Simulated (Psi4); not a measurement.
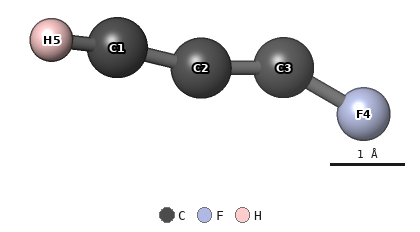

*The structure (ball-and-stick view, seen at a tilt; atoms are numbered from 1 in the order of the input).*

**Run report: C3HF, single-point calculation**

- system: C3HF, multiplicity 3
- method: B3LYP/6-31G*, UKS (Psi4 1.11)

The geometry comes from this level: GFN2-xTB.

The input (calc.in)
```
memory 1.6 GB

molecule molecule1 {
  0 3
  C      0.726070     1.066410    -0.031300
  C      0.005460     0.038920    -0.012300
  C     -0.498130    -1.109760     0.228360
  F     -1.381130    -2.017410    -0.071200
  H      1.147740     2.021840    -0.113560
  symmetry c1
}

set {
  basis 6-31G*
  reference uks
  puream false
  e_convergence 1e-09
  d_convergence 1e-08
  scf_type pk
  dft_radial_points 99
  dft_spherical_points 590
  maxiter 200
}

energy("b3lyp")
```

Run on 1 thread of Intel Xeon (Granite Rapids), 12 GiB of memory available, shared host.

Launched with:
```bash
psi4 -i calc.in -o calc.out -n 1
```

What the program printed
```
Psi4 1.11 release

   => Loading Basis Set <=

    Name: 6-31G*
    Role: ORBITAL
    Keyword: BASIS

         ---------------------------------------------------------
                                   SCF
                              UKS Reference
                        1 Threads,   1525 MiB Core
         ---------------------------------------------------------

  ==> Geometry <==

    Molecular point group: c1
    Full point group: C1

    Geometry (in Angstrom), charge = 0, multiplicity = 3:

       Center              X                  Y                   Z               Mass
    ------------   -----------------  -----------------  -----------------  -----------------
         C            1.123914028705     1.715321178858    -0.044691101460    12.000000000000
         C            0.403304028705     0.687831178858    -0.025691101460    12.000000000000
         C           -0.100285971295    -0.460848821142     0.214968898540    12.000000000000
         F           -0.983285971295    -1.368498821142    -0.084591101460    18.998403162730
         H            1.545584028705     2.670751178858    -0.126951101460     1.007825032230

  Running in c1 symmetry.

  Rotational constants: A =     13.75345  B =      0.13613  C =      0.13482 [cm^-1]
  Rotational constants: A = 412318.13923  B =   4081.04934  C =   4041.90417 [MHz]
  Nuclear repulsion =   85.122048341258377

  Charge       = 0
  Multiplicity = 3
  Electrons    = 28
  Nalpha       = 15
  Nbeta        = 13

  ==> Algorithm <==

  SCF Algorithm Type is PK.
  DIIS enabled.
  MOM disabled.
  Fractional occupation disabled.
  Guess Type is SAD.
  Energy threshold   = 1.00e-09
  Density threshold  = 1.00e-08
  Integral threshold = 1.00e-12

  ==> Primary Basis <==

  Basis Set: 6-31G*
    Blend: 6-31G*
    Number of shells: 26
    Number of basis functions: 62
    Number of Cartesian functions: 62
    Spherical Harmonics?: false
    Max angular momentum: 2

  ==> DFT Potential <==

   => LibXC <=

    Version 7.1.2

   => Composite Functional: B3LYP <=

    B3LYP Hyb-GGA Exchange-Correlation Functional

    Deriv               =              1
    GGA                 =           TRUE
    Meta                =          FALSE

    Exchange Hybrid     =           TRUE
    MP2 Hybrid          =          FALSE

   => Exchange Functionals <=

    0.0800   Slater exchange
    0.7200         Becke 88

   => Exact (HF) Exchange <=

    0.2000               HF

   => Correlation Functionals <=

    0.1900   Vosko, Wilk & Nusair (VWN5_RPA)
    0.8100   Lee, Yang & Parr

   => LibXC Density Thresholds  <==

    XC_HYB_GGA_XC_B3LYP:  1.00E-15

   => Molecular Quadrature <=

    Radial Scheme          =       TREUTLER
    Pruning Scheme         =           NONE
    Nuclear Scheme         =       TREUTLER

    Blocking Scheme        =         OCTREE
    BS radius alpha        =              1
    Pruning alpha          =              1
    Radial Points          =             99
    Spherical Points       =            590
    Total Points           =         275179
    Total Blocks           =           2079
    Max Points             =            256
    Max Functions          =             61
    Weights Tolerance      =       1.00E-15

  ==> Integral Setup <==

  Using in-core PK algorithm.
   Calculation information:
      Number of atoms:                   5
      Number of AO shells:              26
      Number of primitives:             64
      Number of atomic orbitals:        62
      Number of basis functions:        62

      Integral cutoff                 1.00e-12
      Number of threads:                 1

  Performing in-core PK
  Using 3816162 doubles for integral storage.
  We computed 56680 shell quartets total.
  Whereas there are 61776 unique shell quartets.

  ==> DiskJK: Disk-Based J/K Matrices <==

    J tasked:                  Yes
    K tasked:                  Yes
    wK tasked:                  No
    Memory [MiB]:              733
    Schwarz Cutoff:          1E-12

  Cached 100.0% of DFT collocation blocks in 0.402 [GiB].

  Minimum eigenvalue in the overlap matrix is 8.3158367165E-04.
  Reciprocal condition number of the overlap matrix is 1.3438951116E-04.
    Using symmetric orthogonalization.

  ==> Pre-Iterations <==

  SCF Guess: Superposition of Atomic Densities via on-the-fly atomic UHF (no occupation information).

   -------------------------
    Irrep   Nso     Nmo
   -------------------------
     A         62      62
   -------------------------
    Total      62      62
   -------------------------

  ==> Iterations <==

                        Total Energy        Delta E     RMS |[F,P]|

   @UKS iter SAD:  -214.10050151864277   -2.14101e+02   0.00000e+00
   @UKS iter   1:  -214.32848966588634   -2.27988e-01   9.77437e-03 DIIS/ADIIS
   @UKS iter   2:  -213.79491254189111    5.33577e-01   1.78090e-02 DIIS/ADIIS
   @UKS iter   3:  -214.50111058938808   -7.06198e-01   4.27380e-03 DIIS/ADIIS
   @UKS iter   4:  -214.53214967601781   -3.10391e-02   2.42092e-03 DIIS/ADIIS
   @UKS iter   5:  -214.54439738629841   -1.22477e-02   8.52979e-04 DIIS/ADIIS
   @UKS iter   6:  -214.54594780373026   -1.55042e-03   1.56110e-04 DIIS/ADIIS
   @UKS iter   7:  -214.54607884691973   -1.31043e-04   1.40436e-04 DIIS/ADIIS
   @UKS iter   8:  -214.54611585576433   -3.70088e-05   2.60976e-05 DIIS
   @UKS iter   9:  -214.54611759850641   -1.74274e-06   4.83757e-06 DIIS
   @UKS iter  10:  -214.54611774752573   -1.49019e-07   1.36628e-06 DIIS
   @UKS iter  11:  -214.54611777015839   -2.26327e-08   4.84684e-07 DIIS
   @UKS iter  12:  -214.54611777239924   -2.24085e-09   9.61226e-08 DIIS
   @UKS iter  13:  -214.54611777247763   -7.83871e-11   3.99683e-08 DIIS
   @UKS iter  14:  -214.54611777248505   -7.41807e-12   6.19403e-09 DIIS
  Energy and wave function converged.

  ==> Post-Iterations <==

   Electrons on quadrature grid:
      Nalpha   =   14.9999999863 ; deviation = -1.367e-08
      Nbeta    =   12.9999999942 ; deviation = -5.834e-09
      Ntotal   =   27.9999999805 ; deviation = -1.950e-08

   @Spin Contamination Metric:   6.006966121E-02
   @S^2 Expected:                2.000000000E+00
   @S^2 Observed:                2.060069661E+00
   @S   Expected:                1.000000000E+00
   @S   Observed:                1.000000000E+00

    Orbital Energies [Eh]
    ---------------------

    Alpha Occupied:

       1A    -24.768348     2A    -10.296914     3A    -10.223057
       4A    -10.215778     5A     -1.281160     6A     -0.809508
       7A     -0.713387     8A     -0.606426     9A     -0.535597
      10A     -0.511919    11A     -0.508710    12A     -0.348186
      13A     -0.347037    14A     -0.230840    15A     -0.206216

    Alpha Virtual:

      16A      0.014158    17A      0.099585    18A      0.120743
      19A      0.170929    20A      0.374203    21A      0.405081
      22A      0.447701    23A      0.486098    24A      0.487626
      25A      0.555580    26A      0.567249    27A      0.635371
      28A      0.674139    29A      0.713312    30A      0.754866
      31A      0.941409    32A      1.008168    33A      1.115377
      34A      1.123437    35A      1.206412    36A      1.244113
      37A      1.342593    38A      1.427448    39A      1.466492
      40A      1.481111    41A      1.579609    42A      1.591355
      43A      1.640536    44A      1.739236    45A      1.759529
      46A      1.876038    47A      1.894849    48A      1.942542
      49A      1.949373    50A      1.982989    51A      2.271833
      52A      2.343825    53A      2.398282    54A      2.737794
      55A      2.844269    56A      2.922316    57A      3.146939
      58A      3.393609    59A      4.082325    60A      4.251532
      61A      4.541431    62A      5.039318

    Beta Occupied:

       1A    -24.762476     2A    -10.276592     3A    -10.221581
       4A    -10.207086     5A     -1.267631     6A     -0.790369
       7A     -0.671861     8A     -0.592509     9A     -0.522857
      10A     -0.485705    11A     -0.482410    12A     -0.316088
      13A     -0.314019

    Beta Virtual:

      14A     -0.087579    15A     -0.071068    16A      0.056058
      17A      0.127168    18A      0.147057    19A      0.191374
      20A      0.387978    21A      0.424449    22A      0.455824
      23A      0.517469    24A      0.518256    25A      0.584739
      26A      0.611992    27A      0.666182    28A      0.689451
      29A      0.716937    30A      0.767292    31A      0.953643
      32A      1.021931    33A      1.125371    34A      1.138234
      35A      1.223556    36A      1.265147    37A      1.368397
      38A      1.450452    39A      1.483208    40A      1.503438
      41A      1.630594    42A      1.632185    43A      1.668992
      44A      1.761575    45A      1.780170    46A      1.901515
      47A      1.918161    48A      1.964285    49A      1.992320
      50A      2.008699    51A      2.303812    52A      2.365905
      53A      2.420272    54A      2.768863    55A      2.859441
      56A      2.949251    57A      3.162989    58A      3.403453
      59A      4.116086    60A      4.287160    61A      4.545473
      62A      5.054611

    Final Occupation by Irrep:
              A
    DOCC [    13 ]
    SOCC [     2 ]
    NA   [    15 ]
    NB   [    13 ]

  @UKS Final Energy:  -214.54611777248505

   => Energetics <=

    Nuclear Repulsion Energy =             85.1220483412583775
    One-Electron Energy =                -461.1305400158963721
    Two-Electron Energy =                 183.2982339228054514
    DFT Exchange-Correlation Energy =     -21.8358600206525288
    Empirical Dispersion Energy =           0.0000000000000000
    VV10 Nonlocal Energy =                  0.0000000000000000
    Total Energy =                       -214.5461177724850472

  UHF NO Occupations:
  HONO-2 :   13  A 1.9837486
  HONO-1 :   14  A 1.0000000
  HONO-0 :   15  A 1.0000000
  LUNO+0 :   16  A 0.0162514
  LUNO+1 :   17  A 0.0116090
  LUNO+2 :   18  A 0.0012426
  LUNO+3 :   19  A 0.0006406

Computation Completed

Properties will be evaluated at   0.000000,   0.000000,   0.000000 [a0]

Properties computed using the SCF density matrix

 Multipole Moments:

 ------------------------------------------------------------------------------------
     Multipole            Electronic (a.u.)      Nuclear  (a.u.)        Total (a.u.)
 ------------------------------------------------------------------------------------

 L = 1.  Multiply by 2.5417464519 to convert [e a0] to [Debye]
 Dipole X            :         -2.2511133            2.3765249            0.1254116
 Dipole Y            :         -3.4192852            3.7947269            0.3754417
 Dipole Z            :         -0.0258485           -0.0392134           -0.0650619
 Magnitude           :                                                    0.4011454

 ------------------------------------------------------------------------------------

	total time  =         13 seconds =       0.22 minutes

    Psi4 run time: 0:00:12.32
```

Summary

| quantity | value |
| --- | --- |
| outcome | converged |
| total energy | −214.546118 hartree |
| basis functions | 62 |
| ⟨S²⟩ | 2.060 |
| dipole moment | 1.02 D |
| wall time | 14 s |
| peak memory | 0.67 GiB |
